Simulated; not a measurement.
Consider C$_{11}$H$_{12}$Ru (charge +1, doublet).

```xyz
24

Ru    0.0045   -0.0673    0.1935
C     0.1183   -1.4417    1.9233
C    -1.1106   -0.6972    2.0044
C    -0.7815    0.6969    2.1159
C     0.6557    0.8155    2.1124
C     1.2085   -0.5068    2.0047
H     0.2079   -2.5325    1.8427
H    -2.1232   -1.1205    1.9808
H    -1.4983    1.5230    2.2072
H     1.2277    1.7478    2.2026
H     2.2767   -0.7587    1.9805
C    -0.1847    1.5375   -1.8002
C    -1.3162    0.5966   -1.4284
C    -1.1428   -0.8070   -1.5424
C     0.1804   -1.3585   -1.5857
C     1.3237   -0.4947   -1.5204
C     1.1404    0.9077   -1.4073
H    -0.3157    2.5338   -1.3325
H    -0.1984    1.7302   -2.9120
H    -2.3287    1.0080   -1.2997
H    -2.0064   -1.4847   -1.4614
H     0.3186   -2.4495   -1.5892
H     2.3272   -0.9361   -1.4234
H     2.0167    1.5580   -1.2653
```

Geometry: PBE-D4/def2-SVP; core potentials replace the inner electrons of Ru.

Theory: UKS PBE0-D4/def2-TZVP.

What can the converged electron density, electron localisation function and spin density tell about the bonding?

Answer. C–C (1.42 Å): ρ is about 2 e/Å³ halfway; the ELF peaks at about 0.95 between the atoms; localised, covalent bonding.
C–H (1.10 Å): ρ is about 2 e/Å³ halfway; the ELF climbs to about 1 towards the hydrogen, as it does in any bond to H; a covalent bond by its length.
The unpaired spin (1 electron) lies mostly on Ru1 (about 0.5), C17 (about 0.1), C13 (about 0.1) and H19 (about 0.1), in electrons by Hirshfeld's partition.

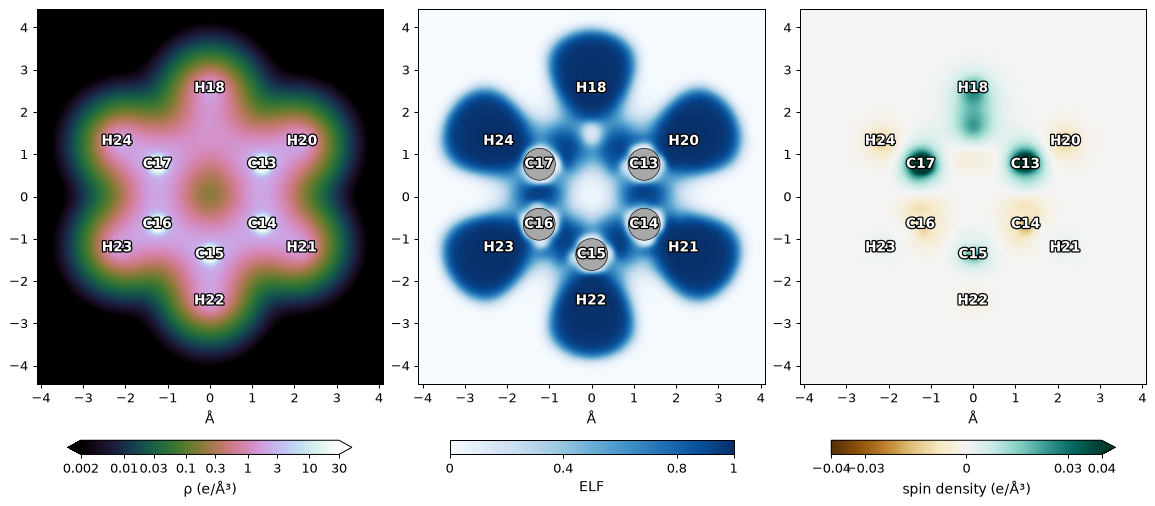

Computed electron density, electron localisation function and spin density on the plane of atoms C13, C14 and C15, in this order. Grey discs cover the atomic cores in the ELF map. 

Timing: the PBE0-D4/def2-TZVP single point behind this (24 atoms in its input) took 3.4 s of wall time on one NVIDIA H100 GPU, with 2 threads of AMD EPYC 7R13. Launch command: `dft run in.yaml --threads 2 --pin off --events-out ev --progress --plain --max-ram 22528MiB --backend cuda --devices 0, --max-vram 18GiB`. The host and GPU were shared, so the time is rough. The program was a development build.
